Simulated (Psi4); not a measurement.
# Excited-state calculation of GaH3O

GaH3O (GaH2(OH)), computed with TDDFT (B3LYP)/def2-TZVPD, RKS (Psi4 1.11).

The geometry comes from this level: GFN2-xTB.

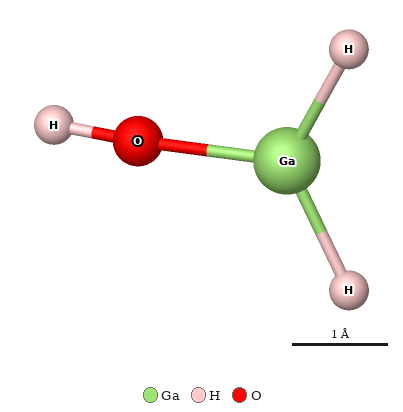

*The input geometry (ball-and-stick view, seen at a tilt). Sticks mark near contacts.*

**Input file (calc.inp)**
```python
memory 1600 MB

molecule {
  0 1
  Ga     0.55516374     0.92770435    -0.20906040
  H      3.45209499     0.71439206    -0.39123000
  H     -1.00499415     3.36717070    -0.53067289
  O     -1.01153260    -1.77135368     0.39705036
  H     -1.99073199    -3.23791343     0.73391294
  units au
  symmetry c1
}

set globals {
  basis                def2-TZVPD
  puream               true
  scf_type             pk
  dft_radial_points    99
  dft_spherical_points 590
  save_jk              true
}

from psi4.driver.procrouting.response.scf_response import tdscf_excitations
E, wfn = energy('b3lyp', return_wfn=True)
states = tdscf_excitations(wfn, states=4, tda=False)
print_variables()
```

Hardware: 1 thread of Intel Xeon (Granite Rapids), 16 GiB of memory available, shared host.

Launch command:
```bash
psi4 -n 1 calc.inp calc.out
```

**Output**
```
Psi4 1.11 release

   => Loading Basis Set <=

    Name: DEF2-TZVPD
    Role: ORBITAL
    Keyword: BASIS

         ---------------------------------------------------------
                                   SCF
                              RKS Reference
                        1 Threads,   1525 MiB Core
         ---------------------------------------------------------

  ==> Geometry <==

    Molecular point group: c1
    Full point group: C1

    Geometry (in Bohr), charge = 0, multiplicity = 1:

       Center              X                  Y                   Z               Mass
    ------------   -----------------  -----------------  -----------------  -----------------
         GA           0.298801157278     0.513120414169    -0.115270195033    68.925573500000
         H            3.195732407278     0.299808124169    -0.297439795033     1.007825032230
         H           -1.261356732722     2.952586764169    -0.436882685033     1.007825032230
         O           -1.267895182722    -2.185937615831     0.490840564967    15.994914619570
         H           -2.247094572722    -3.652497365831     0.827703144967     1.007825032230

  Running in c1 symmetry.

  Rotational constants: A =      4.43450  B =      0.38121  C =      0.35104 [cm^-1]
  Rotational constants: A = 132943.04306  B =  11428.49871  C =  10523.81552 [MHz]
  Nuclear repulsion =  113.556993976569743

  Charge       = 0
  Multiplicity = 1
  Electrons    = 42
  Nalpha       = 21
  Nbeta        = 21

  ==> Algorithm <==

  SCF Algorithm Type is PK.
  DIIS enabled.
  MOM disabled.
  Fractional occupation disabled.
  Guess Type is SAD.
  Energy threshold   = 1.00e-06
  Density threshold  = 1.00e-06
  Integral threshold = 1.00e-12

  ==> Primary Basis <==

  Basis Set: DEF2-TZVPD
    Blend: DEF2-TZVPD
    Number of shells: 47
    Number of basis functions: 121
    Number of Cartesian functions: 135
    Spherical Harmonics?: true
    Max angular momentum: 3

  ==> DFT Potential <==

   => LibXC <=

    Version 7.1.2

   => Composite Functional: B3LYP <=

    B3LYP Hyb-GGA Exchange-Correlation Functional

    Deriv               =              1
    GGA                 =           TRUE
    Meta                =          FALSE

    Exchange Hybrid     =           TRUE
    MP2 Hybrid          =          FALSE

   => Exchange Functionals <=

    0.0800   Slater exchange
    0.7200         Becke 88

   => Exact (HF) Exchange <=

    0.2000               HF

   => Correlation Functionals <=

    0.1900   Vosko, Wilk & Nusair (VWN5_RPA)
    0.8100   Lee, Yang & Parr

   => LibXC Density Thresholds  <==

    XC_HYB_GGA_XC_B3LYP:  1.00E-15

   => Molecular Quadrature <=

    Radial Scheme          =       TREUTLER
    Pruning Scheme         =           NONE
    Nuclear Scheme         =       TREUTLER

    Blocking Scheme        =         OCTREE
    BS radius alpha        =              1
    Pruning alpha          =              1
    Radial Points          =             99
    Spherical Points       =            590
    Total Points           =         282143
    Total Blocks           =           2087
    Max Points             =            256
    Max Functions          =            120
    Weights Tolerance      =       1.00E-15

  ==> Integral Setup <==

  Using in-core PK algorithm.
   Calculation information:
      Number of atoms:                   5
      Number of AO shells:              47
      Number of primitives:             84
      Number of atomic orbitals:       135
      Number of basis functions:       121

      Integral cutoff                 1.00e-12
      Number of threads:                 1

  Performing in-core PK
  Using 54486542 doubles for integral storage.
  We computed 616283 shell quartets total.
  Whereas there are 636756 unique shell quartets.

  ==> DiskJK: Disk-Based J/K Matrices <==

    J tasked:                  Yes
    K tasked:                  Yes
    wK tasked:                  No
    Memory [MiB]:             1029
    Schwarz Cutoff:          1E-12

  Cached 12.5% of DFT collocation blocks in 0.100 [GiB].

  Minimum eigenvalue in the overlap matrix is 1.2175509877E-04.
  Reciprocal condition number of the overlap matrix is 1.7243547751E-05.
    Using symmetric orthogonalization.

  ==> Pre-Iterations <==

  SCF Guess: Superposition of Atomic Densities via on-the-fly atomic UHF (no occupation information).

   -------------------------
    Irrep   Nso     Nmo
   -------------------------
     A        121     121
   -------------------------
    Total     121     121
   -------------------------

  ==> Iterations <==

                        Total Energy        Delta E     RMS |[F,P]|

   @RKS iter SAD: -1998.63996548165187   -1.99864e+03   0.00000e+00
   @RKS iter   1: -1999.84386876908684   -1.20390e+00   2.77875e-02 DIIS/ADIIS
   @RKS iter   2: -1943.92428887397273    5.59196e+01   8.44143e-02 DIIS/ADIIS
   @RKS iter   3: -2000.98315550008101   -5.70589e+01   2.14532e-02 DIIS/ADIIS
   @RKS iter   4: -2001.91158810769480   -9.28433e-01   3.50749e-03 DIIS/ADIIS
   @RKS iter   5: -2001.92906136636498   -1.74733e-02   2.72666e-03 DIIS/ADIIS
   @RKS iter   6: -2001.96635223479802   -3.72909e-02   1.76108e-04 DIIS/ADIIS
   @RKS iter   7: -2001.96654326867611   -1.91034e-04   2.77764e-05 DIIS
   @RKS iter   8: -2001.96654801137356   -4.74270e-06   4.32238e-06 DIIS
   @RKS iter   9: -2001.96654812780480   -1.16431e-07   6.48497e-07 DIIS
  Energy and wave function converged.

  ==> Post-Iterations <==

   Electrons on quadrature grid:
      Ntotal   =   41.9999999166 ; deviation = -8.336e-08

    Orbital Energies [Eh]
    ---------------------

    Doubly Occupied:

       1A   -372.549903     2A    -45.913187     3A    -40.667993
       4A    -40.662968     5A    -40.662747     6A    -19.108647
       7A     -5.494326     8A     -3.784610     9A     -3.774365
      10A     -3.772518    11A     -0.983450    12A     -0.835957
      13A     -0.834028    14A     -0.830874    15A     -0.828734
      16A     -0.823873    17A     -0.542163    18A     -0.393330
      19A     -0.347447    20A     -0.326813    21A     -0.280188

    Virtual:

      22A     -0.046298    23A     -0.011201    24A      0.014710
      25A      0.035519    26A      0.053035    27A      0.068143
      28A      0.073009    29A      0.081768    30A      0.083851
      31A      0.098086    32A      0.121423    33A      0.146695
      34A      0.150806    35A      0.156547    36A      0.173837
      37A      0.210303    38A      0.217951    39A      0.221742
      40A      0.227764    41A      0.260069    42A      0.270135
      43A      0.270578    44A      0.288657    45A      0.310247
      46A      0.326659    47A      0.337276    48A      0.341769
      49A      0.380780    50A      0.385762    51A      0.395412
      52A      0.458063    53A      0.466483    54A      0.481017
      55A      0.498248    56A      0.513815    57A      0.554751
      58A      0.602607    59A      0.623087    60A      0.651223
      61A      0.712561    62A      0.712644    63A      0.813867
      64A      0.841630    65A      0.896825    66A      0.928550
      67A      0.965285    68A      0.979945    69A      0.983408
      70A      1.002382    71A      1.010296    72A      1.080368
      73A      1.083041    74A      1.144736    75A      1.154500
      76A      1.233378    77A      1.242869    78A      1.420843
      79A      1.699400    80A      1.705783    81A      1.742435
      82A      1.746763    83A      1.847373    84A      1.871705
      85A      1.894696    86A      1.978657    87A      2.106475
      88A      2.287895    89A      2.322433    90A      2.359464
      91A      2.374618    92A      2.398043    93A      2.418493
      94A      2.421141    95A      2.560450    96A      2.636376
      97A      2.786625    98A      2.813327    99A      2.819251
     100A      2.931446   101A      3.008767   102A      3.217785
     103A      3.447695   104A      3.652839   105A      3.704869
     106A      3.790650   107A      4.267153   108A      5.141345
     109A      5.146759   110A      5.147868   111A      5.155604
     112A      5.504788   113A      5.505413   114A      5.539111
     115A      6.399233   116A      6.408937   117A      6.560354
     118A      6.637942   119A      6.707663   120A      7.346283
     121A     43.899674

    Final Occupation by Irrep:
              A
    DOCC [    21 ]
    NA   [    21 ]
    NB   [    21 ]

  @RKS Final Energy: -2001.96654812780480

   => Energetics <=

    Nuclear Repulsion Energy =            113.5569939765697427
    One-Electron Energy =               -3016.0684177457405895
    Two-Electron Energy =                 968.8697829623351936
    DFT Exchange-Correlation Energy =     -68.3249073209691460
    Empirical Dispersion Energy =           0.0000000000000000
    VV10 Nonlocal Energy =                  0.0000000000000000
    Total Energy =                      -2001.9665481278047992

Computation Completed

Properties will be evaluated at   0.000000,   0.000000,   0.000000 [a0]

Properties computed using the SCF density matrix

 Multipole Moments:

 ------------------------------------------------------------------------------------
     Multipole            Electronic (a.u.)      Nuclear  (a.u.)        Total (a.u.)
 ------------------------------------------------------------------------------------

 L = 1.  Multiply by 2.5417464519 to convert [e a0] to [Debye]
 Dipole X            :          1.0488746           -1.1930445           -0.1441699
 Dipole Y            :          1.8263276           -1.9808706           -0.1545430
 Dipole Z            :         -0.4085349            0.4467291            0.0381942
 Magnitude           :                                                    0.2147726

 ------------------------------------------------------------------------------------

	total time  =         13 seconds =       0.22 minutes

******************************************************************************************
**********                               WARNING                                **********
**********       The names of excited state variables changed between 1.5       **********
**********     and 1.6. For a quick solution, remove the symmetry specifier     **********
**********   from the variable name. For full details, see 'Notes on Psivars'   **********
**********                        in the documentation.                         **********
******************************************************************************************

         ---------------------------------------------------------
                         TDSCF excitation energies
         ---------------------------------------------------------

  ==> Options <==

     Residual threshold  : 1.0000e-04
     Initial guess       : denominators
     Reference           : RHF
     Solver type         : RPA (Hamiltonian)

  ==> Requested Excitations <==

      4 singlet states with A symmetry

  ==> Seeking the lowest 4 singlet states with A symmetry

                        Generalized Hamiltonian Solver

  ==> Options <==

    Max number of iterations        = 60
    Eigenvector tolerance           = 1.0000e-04
    Max number of expansion vectors = 800

  => Iterations <=
                              Max[D[value]]     Max[|R|]   # vectors
  HamiltonianSolver iter   1:   2.66806e-01  1.08070e-01     16
  HamiltonianSolver iter   2:   2.45226e-03  7.86758e-02     24
  HamiltonianSolver iter   3:   7.76759e-03  5.44842e-02     32
  HamiltonianSolver iter   4:   4.87995e-04  2.01020e-02     40
  HamiltonianSolver iter   5:   4.46359e-05  6.99255e-03     48
  HamiltonianSolver iter   6:   4.47207e-06  2.48313e-03     56
  HamiltonianSolver iter   7:   5.03687e-07  7.98281e-04     62
  HamiltonianSolver iter   8:   5.28198e-08  2.40521e-04     64
  HamiltonianSolver iter   9:   4.32648e-09  8.94732e-05     66      Converged

******************************************************************************************
**********                               WARNING                                **********
**********  Length-gauge rotatory strengths are **NOT** gauge-origin invariant  **********
******************************************************************************************

                                    Excitation Energy         Total Energy        Oscillator Strength             Rotatory Strength
     #   Sym: GS->ES (Trans)        au              eV              au          au (length)    au (velocity)    au (length)    au (velocity)
    ---- -------------------- --------------- --------------- --------------- --------------- --------------- --------------- ---------------
     1        A->A (1 A)       0.18856         5.13109        -2001.77798      0.0000          0.0000         -0.0000         -0.0000
     2        A->A (1 A)       0.23336         6.35009        -2001.73319      0.0208          0.0215         -0.0000         -0.0000
     3        A->A (1 A)       0.25589         6.96299        -2001.71066      0.0001          0.0001         -0.0019         -0.0019
     4        A->A (1 A)       0.25605         6.96742        -2001.71050      0.0592          0.0596          0.0020          0.0020

Contributing excitations and de-excitations
Only contributions with abs(coeff) > 1.00e-01 will be printed:

Excited State    1 (1 A):   0.18856 au   241.63 nm f = 0.0000
  Sums of squares: Xssq =  1.000485e+00; Yssq =  4.853277e-04; Xssq - Yssq =  1.000000e+00
     21a  ->  22a    -0.998079 (99.616%)

Excited State    2 (1 A):   0.23336 au   195.25 nm f = 0.0208
  Sums of squares: Xssq =  1.000835e+00; Yssq =  8.348765e-04; Xssq - Yssq =  1.000000e+00
     19a  ->  23a    -0.121396 ( 1.474%)
     21a  ->  23a     0.980683 (96.174%)
     21a  ->  25a    -0.127196 ( 1.618%)

Excited State    3 (1 A):   0.25589 au   178.06 nm f = 0.0001
  Sums of squares: Xssq =  1.000380e+00; Yssq =  3.804793e-04; Xssq - Yssq =  1.000000e+00
     19a  ->  22a     0.996899 (99.381%)

Excited State    4 (1 A):   0.25605 au   177.95 nm f = 0.0592
  Sums of squares: Xssq =  1.004583e+00; Yssq =  4.583286e-03; Xssq - Yssq =  1.000000e+00
     20a  ->  22a    -0.976716 (95.397%)
     21a  ->  29a    -0.137804 ( 1.899%)

******************************************************************************************
**********                               WARNING                                **********
**********       The names of excited state variables changed between 1.5       **********
**********     and 1.6. For a quick solution, remove the symmetry specifier     **********
**********   from the variable name. For full details, see 'Notes on Psivars'   **********
**********                        in the documentation.                         **********
******************************************************************************************

  Variable Map:
  ----------------------------------------------------------------------------
  "CURRENT ENERGY"              =>   -2001.966548127805
  "CURRENT REFERENCE ENERGY"    =>   -2001.966548127805
  "DD SOLVATION ENERGY"         =>       0.000000000000
  "DFT FUNCTIONAL TOTAL ENERGY" =>   -2001.966548127805
  "DFT TOTAL ENERGY"            =>   -2001.966548127805
  "DFT VV10 ENERGY"             =>       0.000000000000
  "DFT XC ENERGY"               =>     -68.324907320969
  "GRID ELECTRONS ALPHA"        =>      20.999999958318
  "GRID ELECTRONS BETA"         =>      20.999999958318
  "GRID ELECTRONS TOTAL"        =>      41.999999916635
  "NUCLEAR REPULSION ENERGY"    =>     113.556993976570
  "ONE-ELECTRON ENERGY"         =>   -3016.068417745741
  "PCM POLARIZATION ENERGY"     =>       0.000000000000
  "PE ENERGY"                   =>       0.000000000000
  "SCF ITERATION ENERGY"        =>   -2001.966548127805
  "SCF ITERATIONS"              =>       9.000000000000
  "SCF TOTAL ENERGY"            =>   -2001.966548127805
  "TWO-ELECTRON ENERGY"         =>     968.869782962335
  "XC GRID RADIAL POINTS"       =>      99.000000000000
  "XC GRID SPHERICAL POINTS"    =>     590.000000000000
  "XC GRID TOTAL POINTS"        =>  282143.000000000000

  Array Variable Map:
  ----------------------------------------------------------------------------
  "CURRENT DIPOLE"              =>      -0.144169858441 ... 0.038194202613 1 by 3
  "SCF DIPOLE"                  =>      -0.144169858441 ... 0.038194202613 1 by 3
  "SCF TOTAL ENERGIES"          =>   -1998.639965481652 ... -2001.966548127805 1 by 10

    Psi4 run time: 0:01:02.89
```

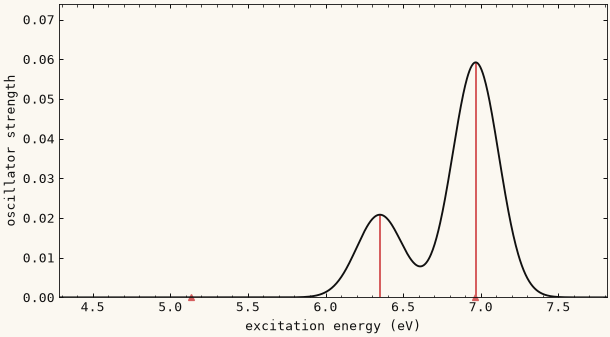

*Computed excitations as sticks (degenerate states added up, dark ones marked on the axis), with a Gaussian envelope of 0.35 eV full width at half maximum, scaled to the tallest.*

Of the 4 states the lowest lies at 5.13 eV (f = 0.000); the strongest line is at 6.97 eV, or 178 nm (f = 0.059).

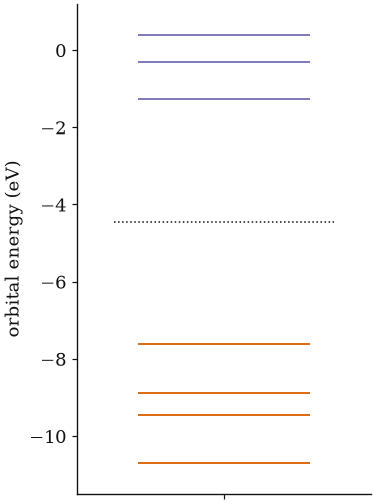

*Orbital energies near the frontier; the dotted line parts filled from empty levels, and levels within 0.02 eV of each other stand side by side.*

Highest filled −7.62 eV, lowest empty −1.26 eV, 6.36 eV apart.

**Summary**

```tsv
quantity	value
outcome	converged
total energy	−2001.966548 hartree
basis functions	121
HOMO	−7.62 eV
LUMO	−1.26 eV
dipole moment	0.55 D
lowest excitation	5.13 eV
wall time	64 s
peak memory	0.78 GiB
```
